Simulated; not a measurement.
Two G0W0 runs on BP (honeycomb monolayer).

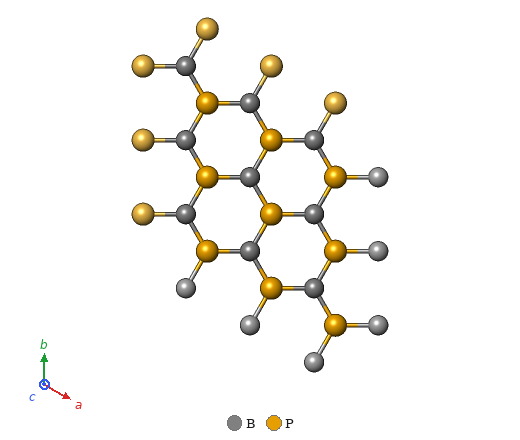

The structure (boron grey, phosphorus orange). 3×3×1 cells are drawn. Some periodic images of atoms are drawn too.

The cell holds 2 atoms: 1 B and 1 P. Cell: a = 3.206 Å, b = 3.206 Å, c = 23.200 Å, α = 90.0°, β = 90.0°, γ = 120.0°. Vacuum lies along c.

```xyz
2
Lattice="3.2060 0.0000 0.0000 -1.6030 2.7765 0.0000 0.0000 0.0000 23.2000" Properties=species:S:1:pos:R:3
B     0.0000    1.8510   11.6000
P     1.6030    0.9255   11.6000
```

The structure was relaxed with PBE-D3(BJ). The runs that relaxed it are not among those shown. PAW set soft_2, made with PBE.

The first (start PBE, 6×6×1 mesh, 245 empty bands, screening to 65 eV; 4 threads of Arm Neoverse V2, shared host) gave, on its mesh: starting gap 0.87 eV, G0W0 gap 1.36 eV, mean of 1 + 4πα/V (set by the cell height) 5.37, 29 s.

**Question.** The second changes empty bands from 245 to 101 and screening cutoff (eV) from 65.0 to 36. What does it give?

It gave: starting gap 0.87 eV, G0W0 gap 1.35 eV, mean of 1 + 4πα/V (set by the cell height) 5.38, 7.9 s. The G0W0 gap moves by −0.01 eV, −0.0002 eV from the start and −0.01 eV from the correction. Σc changes by +0.22 eV at the valence top and +0.22 eV at the conduction bottom, and Σx − Vxc between them by −0.0001 eV.

Limits: not at the basis limit; coarse mesh for a sheet.

[Paths, hosts, dates, memory and timing lines, banners, echoed tables and standing remarks are left out of the program output.]

[Logs are printed without paths, hosts, clocks, repeated set-up lines and the standing remarks that a program may print on its own settings, such as how far it seeks lower states.]

[Runs of the session that timed out or met a known fault of the program may be left out.]

[Cells called generated may have been cut or substituted from an entry of the Crystallography Open Database or the Materials Project.]

[Hosts, paths, dates, database ids (printed as entryN), source tags and the programs' standing remarks are cut or masked in the printed files.]
